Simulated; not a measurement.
```sh
dft run in.yaml --threads 2 --pin off --events-out ev --progress --plain --max-ram 4352MiB
```

```yaml
crystal:
  periodic: [false, false, false]
  atoms:
    - {symbol: O, position_ang: [-1.775852, 0.802179, -0.165447]}
    - {symbol: Si, position_ang: [-0.566680, 0.093401, 0.424998]}
    - {symbol: O, position_ang: [0.823098, -0.219676, -0.370401]}
    - {symbol: H, position_ang: [1.519444, -0.675904, 0.110849]}
basis:
  gaussian: {orbitals: def2-TZVPP}
magnetization: {spin_polarized: true, initial_magnetization: 1}
hamiltonian: {xc: {name: wB97M-V}}
```

Describe the molecule in this file.

Formula HO₂Si. Its SMILES string is `O=[Si]O`. Among its groups: Si–O bond. This geometry has Cs symmetry. It is an open-shell species. All atoms lie on one plane. Coordination: 1 Si bent; 1 O bent.

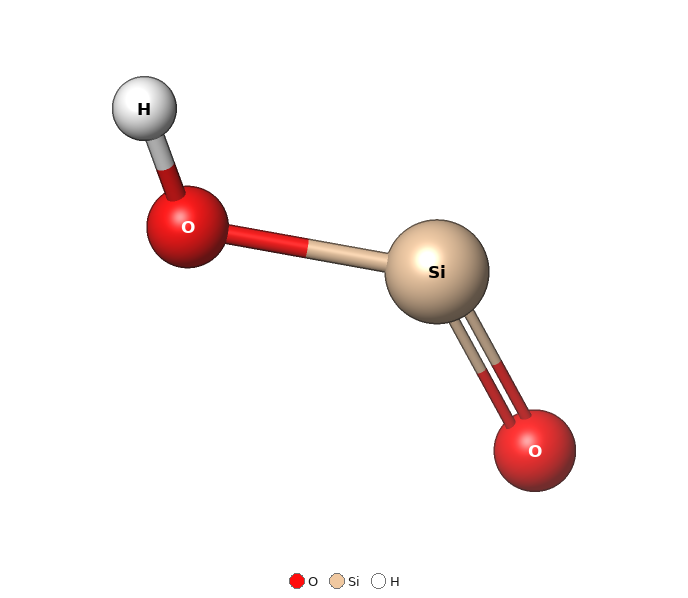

The wB97M-V/def2-TZVPP run behind this (4 atoms in its input) took 4.6 s of wall time on 2 threads of Arm Neoverse V2. The host was shared, and the program was a development build.
